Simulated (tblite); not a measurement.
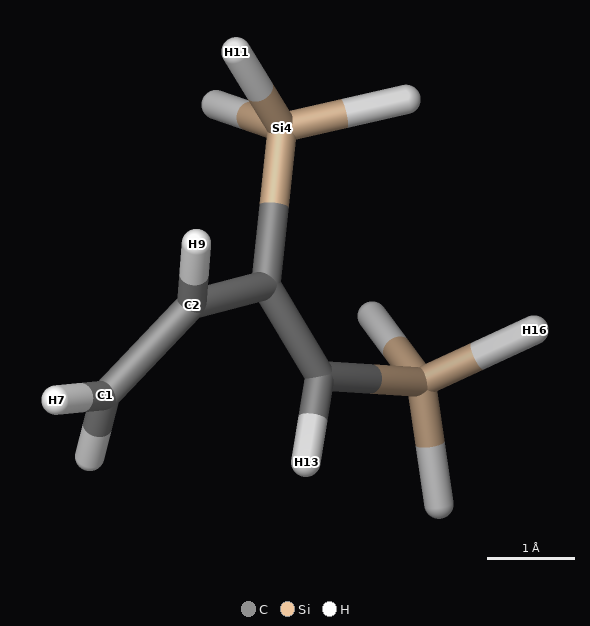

Fig. 1: The structure as given in the input (stick view, seen at a tilt; atoms are numbered from 1 in the order of the input). Bond lengths as drawn: C–C 1.35 to 1.45 Å, C–H 1.07 to 1.09 Å, C–Si 1.84 to 1.88 Å and H–Si 1.47 to 1.50 Å.

## Run report: C4H10Si2 (charge +1), geometry relaxation

The run: geometry relaxation of C4H10Si2, charge +1, multiplicity 2. Method and program: GFN2-xTB geometry optimisation, gas phase (tblite 0.8.0).

It belongs to a series of runs on one base structure; here: electron removed.

### Input file
```
{"job": {"kind": "relax", "xc": "GFN2-xTB", "basis": "xTB"}, "charge": 1, "multiplicity": 2}
C      2.423800    -1.363300     0.024600
C      1.765500    -0.071400     0.088700
C      0.345800     0.189000     0.092400
Si    -0.189700     1.529900     1.302300
C     -0.467900    -0.469000    -0.765400
Si    -2.284700    -0.360500    -1.054800
H      3.497500    -1.414700     0.024500
H      1.834300    -2.265300    -0.002600
H      2.450200     0.773200     0.184600
H     -0.905100     0.897800     2.459300
H      0.994300     2.263500     1.810100
H     -1.106000     2.480900     0.643500
H     -0.035900    -1.195900    -1.439100
H     -2.996600    -0.459500     0.238300
H     -2.715200    -1.460800    -1.934600
H     -2.617700     0.935000    -1.683400
```

The first line tells a small driver script what to run in tblite; the rest is the geometry in Å.

Machine: 1 CPU thread, shared host.

Command:
```bash
OMP_NUM_THREADS=1 python <driver script> task.json out
```

### Output
```
step      E/eV     max force
  0    -450.60345    4.144
  1    -451.02039    1.484
  2    -451.12455    1.399
  3    -451.17635    0.482
  4    -451.19321    0.311
  5    -451.21911    0.363
  6    -451.23538    0.334
  7    -451.24854    0.269
  8    -451.26192    0.259
  9    -451.27775    0.355
 10    -451.29127    0.336
 11    -451.30030    0.283
 12    -451.30537    0.174
 13    -451.30980    0.170
 14    -451.31472    0.196
 15    -451.31888    0.186
 16    -451.32289    0.176
 17    -451.32744    0.188
 18    -451.33277    0.195
 19    -451.33818    0.200
 20    -451.34264    0.187
 21    -451.34607    0.157
 22    -451.34931    0.158
 23    -451.35273    0.145
 24    -451.35626    0.163
 25    -451.35983    0.171
 26    -451.36315    0.157
 27    -451.36599    0.132
 28    -451.36819    0.112
 29    -451.37006    0.122
 30    -451.37218    0.119
 31    -451.37456    0.128
 32    -451.37663    0.113
 33    -451.37810    0.089
 34    -451.37917    0.086
 35    -451.38016    0.080
 36    -451.38117    0.094
 37    -451.38202    0.093
 38    -451.38263    0.066
 39    -451.38303    0.051
 40    -451.38334    0.048
 41    -451.38362    0.051
 42    -451.38392    0.054
 43    -451.38425    0.053
 44    -451.38459    0.056
 45    -451.38488    0.043
 46    -451.38515    0.040
 47    -451.38540    0.042
 48    -451.38562    0.034
 49    -451.38577    0.025
 50    -451.38590    0.035
 51    -451.38609    0.043
 52    -451.38642    0.054
 53    -451.38690    0.067
 54    -451.38739    0.061
 55    -451.38776    0.048
 56    -451.38806    0.045
 57    -451.38843    0.052
 58    -451.38888    0.051
 59    -451.38921    0.040
 60    -451.38936    0.022
 61    -451.38942    0.031
 62    -451.38950    0.035
 63    -451.38961    0.031
 64    -451.38972    0.022
 65    -451.38979    0.015
 66    -451.38982    0.013
 67    -451.38985    0.012
 68    -451.38988    0.014
 69    -451.38991    0.013
 70    -451.38993    0.012
 71    -451.38996    0.015
 72    -451.39000    0.016
 73    -451.39004    0.018
 74    -451.39009    0.021
 75    -451.39012    0.018
 76    -451.39016    0.014
 77    -451.39021    0.016
 78    -451.39026    0.015
 79    -451.39030    0.016
 80    -451.39034    0.018
 81    -451.39040    0.022
 82    -451.39052    0.028
 83    -451.39069    0.028
 84    -451.39084    0.021
 85    -451.39092    0.016
 86    -451.39095    0.016
 87    -451.39098    0.015
 88    -451.39104    0.016
 89    -451.39112    0.027
 90    -451.39120    0.033
 91    -451.39128    0.028
 92    -451.39133    0.016
 93    -451.39137    0.015
 94    -451.39140    0.015
 95    -451.39144    0.015
 96    -451.39147    0.016
 97    -451.39150    0.012
 98    -451.39152    0.011
 99    -451.39153    0.011
100    -451.39155    0.010
```

### Trajectory as extended XYZ (Å, eV, eV/Å), 7 of the 101 frames kept, from step=0 to step=100
```
16
Properties=species:S:1:pos:R:3:forces:R:3 step=0 energy=-450.60345
C     2.4238   -1.3633    0.0246   -2.2280   3.4880   0.2000
C     1.7655   -0.0714    0.0887    2.0440  -3.0490   0.2410
C     0.3458    0.1890    0.0924    0.8840  -1.3990  -1.4070
Si   -0.1897    1.5299    1.3023   -0.5740   1.4440   1.3030
C    -0.4679   -0.4690   -0.7654    0.8500   0.1120   0.7680
Si   -2.2847   -0.3605   -1.0548   -1.9050  -0.0790  -0.0060
H     3.4975   -1.4147    0.0245   -0.0790   0.0030  -0.0840
H     1.8343   -2.2653   -0.0026    0.1190   0.0170   0.0380
H     2.4502    0.7732    0.1846   -0.3430  -0.1510   0.0720
H    -0.9051    0.8978    2.4593    0.3210  -0.0970  -0.5470
H     0.9943    2.2635    1.8101   -0.1790  -0.3240  -0.2340
H    -1.1060    2.4809    0.6435    0.1490  -0.2800  -0.1160
H    -0.0359   -1.1959   -1.4391    0.3210   0.1700  -0.2440
H    -2.9966   -0.4595    0.2383    0.2040   0.0440  -0.0740
H    -2.7152   -1.4608   -1.9346    0.1800   0.1430   0.0750
H    -2.6177    0.9350   -1.6834    0.2370  -0.0430   0.0170
16
Properties=species:S:1:pos:R:3:forces:R:3 step=17 energy=-451.32744
C     2.3741   -1.2914    0.0907    0.1170  -0.0040   0.1430
C     1.8157   -0.0807    0.1609   -0.1450  -0.0390  -0.0390
C     0.3920    0.1325    0.0212    0.0260   0.0130   0.0190
Si   -0.1982    1.5439    1.2940   -0.0600   0.0530   0.0470
C    -0.4655   -0.4553   -0.7780    0.0330   0.0160  -0.0190
Si   -2.3870   -0.3670   -0.9751   -0.0170   0.0590  -0.0460
H     3.4501   -1.3862    0.0532   -0.0980  -0.0700   0.0450
H     1.7903   -2.2022    0.0741    0.1130   0.1340  -0.0690
H     2.4061    0.8165    0.2923    0.0870  -0.1230  -0.0620
H    -0.8427    0.7224    2.3219    0.0060   0.0230  -0.0470
H     1.0362    2.1953    1.7306   -0.0670   0.0100   0.0050
H    -1.0821    2.3797    0.4829   -0.0020  -0.0150   0.0340
H    -0.0898   -1.0258   -1.6147    0.0510  -0.0270  -0.1600
H    -2.9912   -0.4540    0.3502    0.0350   0.0260   0.0220
H    -2.7199   -1.4615   -1.8783   -0.0480  -0.0260   0.0480
H    -2.4958    0.9426   -1.6373   -0.0320  -0.0300   0.0790
16
Properties=species:S:1:pos:R:3:forces:R:3 step=33 energy=-451.37810
C     2.3891   -1.3148    0.1674   -0.0170  -0.0160  -0.0140
C     1.8322   -0.0992    0.1322   -0.0060   0.0000   0.0590
C     0.4281    0.1392   -0.0811   -0.0150  -0.0080   0.0870
Si   -0.2342    1.5080    1.2342    0.0140  -0.0180  -0.0140
C    -0.4344   -0.3977   -0.9136    0.0630   0.0260  -0.0350
Si   -2.3691   -0.3496   -0.9313   -0.0500   0.0330   0.0090
H     3.4572   -1.4330    0.2597   -0.0350   0.0290   0.0010
H     1.8110   -2.2205    0.0918   -0.0330  -0.0050  -0.0030
H     2.4441    0.7757    0.3018    0.0120   0.0270  -0.0370
H    -0.8654    0.6359    2.2228    0.0050  -0.0240   0.0070
H     0.9521    2.2066    1.7154    0.0300  -0.0010  -0.0060
H    -1.1450    2.3322    0.4469   -0.0140   0.0080  -0.0110
H    -0.0857   -0.8626   -1.8269    0.0360  -0.0390  -0.0380
H    -2.8213   -0.4047    0.4595    0.0350  -0.0110  -0.0190
H    -2.8044   -1.4792   -1.7460    0.0280   0.0550   0.0270
H    -2.5619    0.9726   -1.5441   -0.0530  -0.0570  -0.0150
16
Properties=species:S:1:pos:R:3:forces:R:3 step=50 energy=-451.38590
C     2.3667   -1.3189    0.1838    0.0010  -0.0140   0.0240
C     1.8287   -0.0960    0.1417   -0.0020  -0.0130  -0.0080
C     0.4279    0.1475   -0.0873    0.0120   0.0140  -0.0140
Si   -0.2347    1.5022    1.2341    0.0060   0.0030   0.0010
C    -0.4190   -0.3676   -0.9476   -0.0030   0.0070   0.0050
Si   -2.3586   -0.3394   -0.9380   -0.0040   0.0060   0.0080
H     3.4322   -1.4496    0.2779   -0.0010   0.0030   0.0020
H     1.7730   -2.2156    0.1194   -0.0150   0.0000  -0.0080
H     2.4500    0.7759    0.2959   -0.0070  -0.0020  -0.0150
H    -0.8445    0.6092    2.2186    0.0030   0.0020   0.0130
H     0.9591    2.1989    1.7008    0.0080   0.0130   0.0090
H    -1.1560    2.3238    0.4551   -0.0110   0.0050   0.0130
H    -0.0575   -0.8341   -1.8560   -0.0090   0.0090  -0.0170
H    -2.7398   -0.3986    0.4741   -0.0080  -0.0110  -0.0140
H    -2.7869   -1.4873   -1.7266    0.0180   0.0080   0.0090
H    -2.6483    0.9586   -1.5575    0.0140  -0.0310  -0.0060
16
Properties=species:S:1:pos:R:3:forces:R:3 step=67 energy=-451.38985
C     2.3277   -1.3285    0.2056   -0.0070   0.0030   0.0070
C     1.8267   -0.0922    0.1250    0.0080   0.0060   0.0010
C     0.4320    0.1784   -0.1071   -0.0020   0.0010   0.0030
Si   -0.2152    1.5063    1.2504    0.0020  -0.0040   0.0010
C    -0.4153   -0.3166   -0.9788    0.0080  -0.0080  -0.0050
Si   -2.3522   -0.3557   -0.9476    0.0000  -0.0040   0.0040
H     3.3870   -1.4898    0.3146    0.0090  -0.0050  -0.0050
H     1.7028   -2.2051    0.1604    0.0050  -0.0080   0.0010
H     2.4690    0.7678    0.2576   -0.0010   0.0040   0.0050
H    -0.7782    0.5935    2.2450    0.0020  -0.0030   0.0020
H     0.9799    2.2181    1.6912    0.0060   0.0060  -0.0040
H    -1.1766    2.3226    0.5160   -0.0090  -0.0040   0.0020
H    -0.0519   -0.7485   -1.9040   -0.0070   0.0010  -0.0010
H    -2.7224   -0.4134    0.4667   -0.0050   0.0080  -0.0050
H    -2.7284   -1.5397   -1.7087   -0.0010   0.0030  -0.0010
H    -2.6925    0.9118   -1.5976   -0.0050   0.0040  -0.0050
16
Properties=species:S:1:pos:R:3:forces:R:3 step=83 energy=-451.39069
C     2.3328   -1.3323    0.2117    0.0150  -0.0060  -0.0180
C     1.8268   -0.0981    0.1288   -0.0120  -0.0020   0.0070
C     0.4314    0.1731   -0.1029   -0.0020  -0.0050  -0.0110
Si   -0.2141    1.4984    1.2565   -0.0090   0.0100   0.0160
C    -0.4175   -0.3122   -0.9784   -0.0030  -0.0130   0.0030
Si   -2.3569   -0.3448   -0.9562    0.0130   0.0140  -0.0200
H     3.3950   -1.4867    0.3119   -0.0230  -0.0030   0.0070
H     1.7148   -2.2143    0.1693    0.0010   0.0090   0.0030
H     2.4677    0.7629    0.2614   -0.0010   0.0100  -0.0030
H    -0.7357    0.5817    2.2714    0.0090   0.0090  -0.0090
H     0.9796    2.2375    1.6567   -0.0090  -0.0010  -0.0020
H    -1.2127    2.2916    0.5448    0.0100  -0.0160   0.0080
H    -0.0565   -0.7432   -1.9052   -0.0010   0.0050   0.0030
H    -2.7455   -0.3767    0.4539    0.0080   0.0000  -0.0010
H    -2.7216   -1.5405   -1.7058   -0.0060   0.0090   0.0110
H    -2.6951    0.9127   -1.6293    0.0100  -0.0190   0.0060
16
Properties=species:S:1:pos:R:3:forces:R:3 step=100 energy=-451.39155
C     2.3271   -1.3337    0.2173    0.0020   0.0000  -0.0050
C     1.8235   -0.0990    0.1299   -0.0010  -0.0010  -0.0010
C     0.4288    0.1723   -0.1059    0.0020  -0.0010  -0.0020
Si   -0.2114    1.4856    1.2702   -0.0020   0.0000  -0.0030
C    -0.4170   -0.3073   -0.9867    0.0040  -0.0010   0.0000
Si   -2.3554   -0.3344   -0.9712    0.0050   0.0020  -0.0020
H     3.3878   -1.4910    0.3239   -0.0060  -0.0010   0.0010
H     1.7068   -2.2140    0.1765    0.0000   0.0050   0.0010
H     2.4643    0.7630    0.2596   -0.0010  -0.0030   0.0020
H    -0.6658    0.5641    2.3109    0.0010  -0.0050   0.0000
H     0.9699    2.2675    1.6202    0.0050   0.0030   0.0020
H    -1.2573    2.2381    0.5853   -0.0080   0.0050  -0.0020
H    -0.0536   -0.7310   -1.9158   -0.0010  -0.0020   0.0030
H    -2.7411   -0.3321    0.4402   -0.0010  -0.0010   0.0020
H    -2.7297   -1.5455   -1.6894    0.0010   0.0010   0.0020
H    -2.6846    0.9064   -1.6765    0.0010   0.0000   0.0020
```

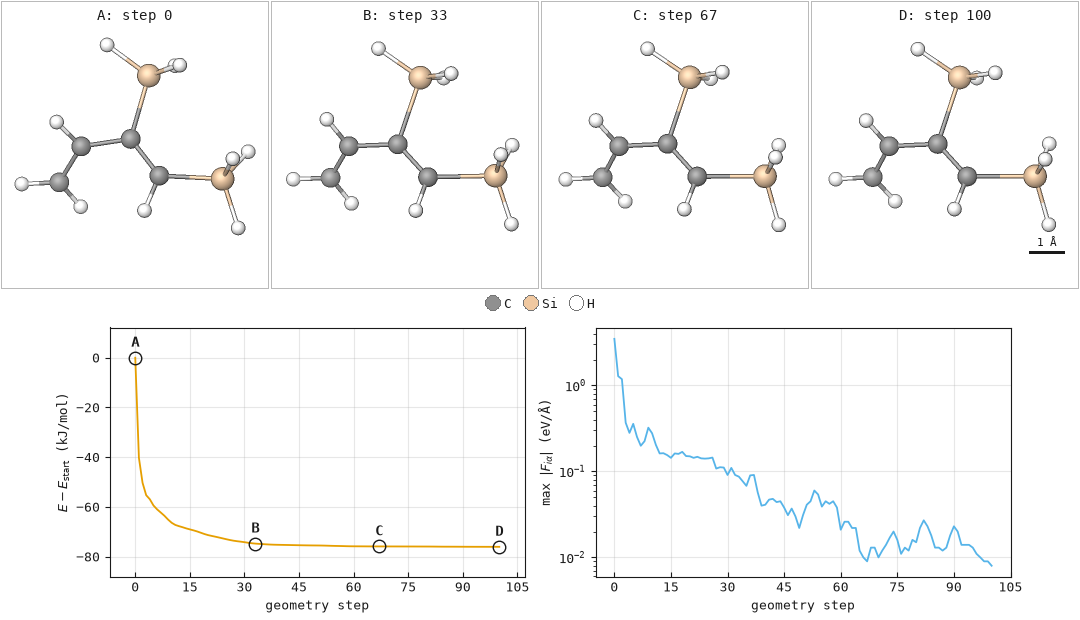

Fig. 2: Frames of the relaxation (ball-and-stick view, seen at a tilt) above the curves, on which the letters mark them (steps are counted from 0).

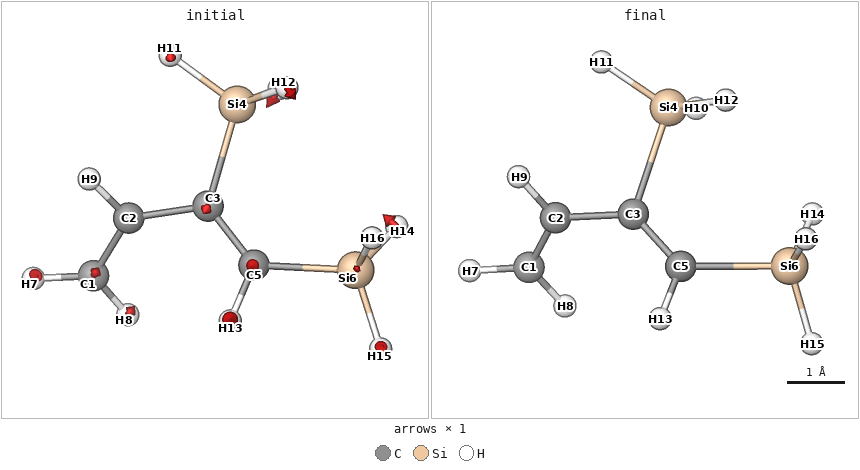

Fig. 3: Before (left) and after (right) the relaxation, at one scale (ball-and-stick view, seen at a tilt). The red arrows give the displacements, at true length. H13 moves most after the best rigid fit: 0.67 Å. Largest moves by element: H 0.67 Å, C 0.28 Å, Si 0.11 Å. Distances before and after: C3–Si4 1.884 → 2.007 Å, C1–C2 1.451 → 1.336 Å, C5–Si6 1.843 → 1.939 Å, C3–C5 1.353 → 1.312 Å. Among the angles that change: C2–C3–C5 120.1° → 131.7°, C3–Si4–H10 109.3° → 100.1°, C5–Si6–H16 109.9° → 102.1°. After 100 geometry steps the energy has fallen by 76.0 kJ/mol. The largest force component goes from 3.5 to 0.008 eV/Å. (Atoms are counted from 1 in the order of the input.)

### Key numbers

| quantity | value |
| --- | --- |
| outcome | converged |
| total energy | −451.3915 eV |
| wall time | 0.68 s |
| peak memory | 0.18 GiB |

Hardware: one thread of Arm Neoverse V1. The machine was shared with other jobs.
